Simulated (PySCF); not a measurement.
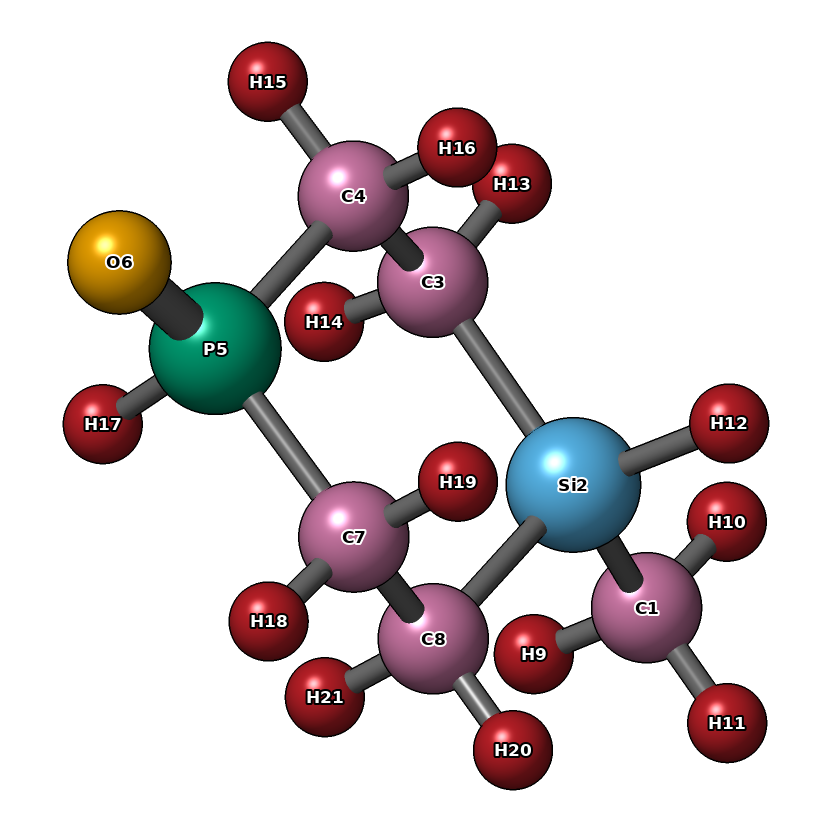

The thickness of each stick grows with its Mayer bond order. The computed structure is the end point of a GFN2-xTB optimisation. No frequency run is at hand to confirm it as a minimum. Computed with PBE0/pcSseg-1 (PySCF 2.14.0).

List the Mayer bond orders of C1–Si2, C1–H9, C1–H10, Si2–C3, Si2–H12, P5–O6, C4–P5, P5–H17, C3–C4, C4–H15, C4–H16, C3–H13, C3–H14 (one bond of each equivalent set).

```tsv
bond	Mayer order	length (Å)
C1–Si2	0.98	1.896
C1–H9	0.95	1.085
C1–H10	0.96	1.084
Si2–C3	0.90	1.903
Si2–H12	0.96	1.476
P5–O6	1.84	1.466
C4–P5	0.91	1.824
P5–H17	0.88	1.400
C3–C4	1.01	1.519
C4–H15	0.94	1.096
C4–H16	0.93	1.095
C3–H13	0.94	1.091
C3–H14	0.94	1.092
```

The geometry is semi-empirical. Around P, Si such bond lengths and angles can be off by a tenth of an ångström or more and by several degrees, and values that hang on the shape move with them.

Time and hardware: the PBE0/pcSseg-1 NMR shielding run behind this (21 atoms in its input) needed 39 s (wall time) on one thread of Arm Neoverse V1, with a peak memory of 0.94 GiB. The host was shared with other jobs, which can slow a run.
